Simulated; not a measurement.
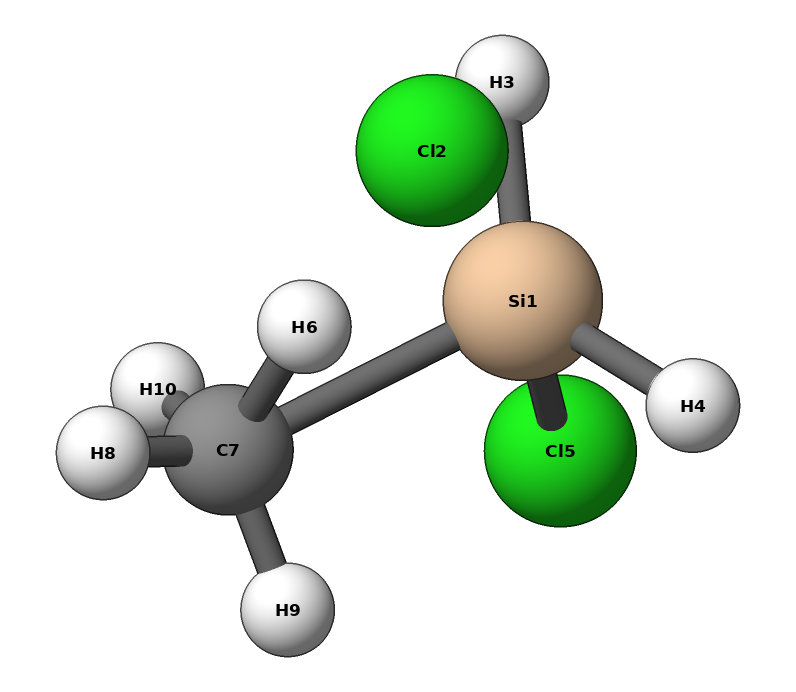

The questions are on Mulliken charges. Computed geometry: PBE0-D4/def2-TZVP saddle-point search. Method: RKS PBE0-D4/def2-TZVP.

List the Mulliken charges.

```tsv
atom	value (e)
Si1	0.26
Cl2	−0.42
H3	0.05
H4	0.05
Cl5	−0.28
H6	0.29
C7	−0.51
H8	0.20
H9	0.18
H10	0.18
```

Mulliken values depend strongly on the basis set and can even reverse the polarity of a bond.

Cost: a run of the PBE0-D4/def2-TZVP vibrational analysis behind this (10 atoms in its input) took 2 min of wall time on 4 threads of Arm Neoverse V1. The host was shared, so the time is rough. The program was a development build.
